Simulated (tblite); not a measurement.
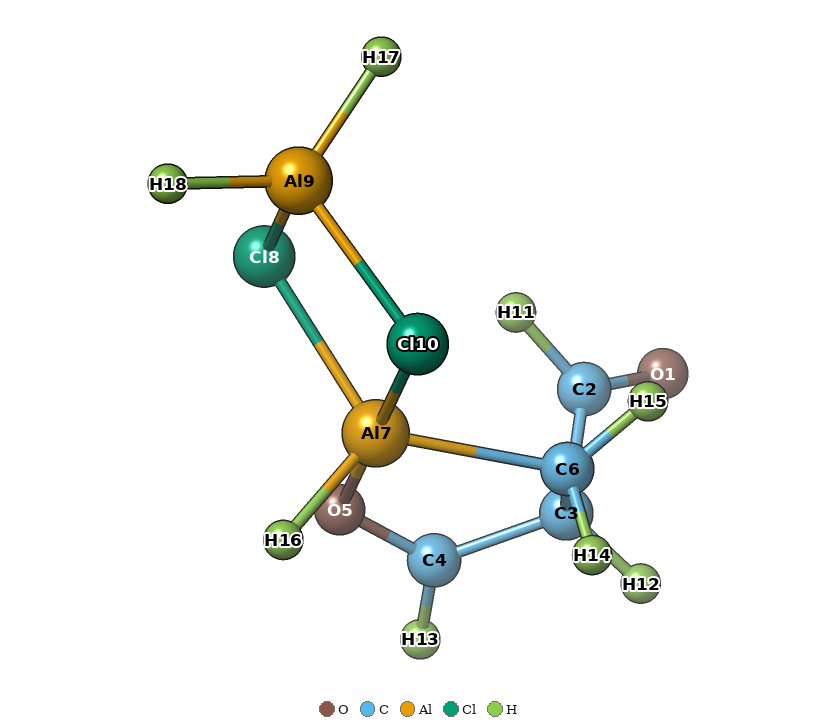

Distant atoms are faded towards the background colour. The computed structure is the end point of a GFN2-xTB optimisation. A GFN2-xTB frequency run at this geometry shows a minimum.

Q: What is the conformation of the ring C3–C4–O5–Al7–C6?

A: It is between envelope and twist. The Cremer–Pople amplitude Q is 0.25 Å.

Q: Give the torsion angles round the ring, beginning with the bond from its second to its third atom.

A: −27°, 9°, 9°, −22°, 34°.

Time and hardware: the GFN2-xTB harmonic vibrations run behind this needed 2.1 s of wall time on one thread of Arm Neoverse N1. Shared host.
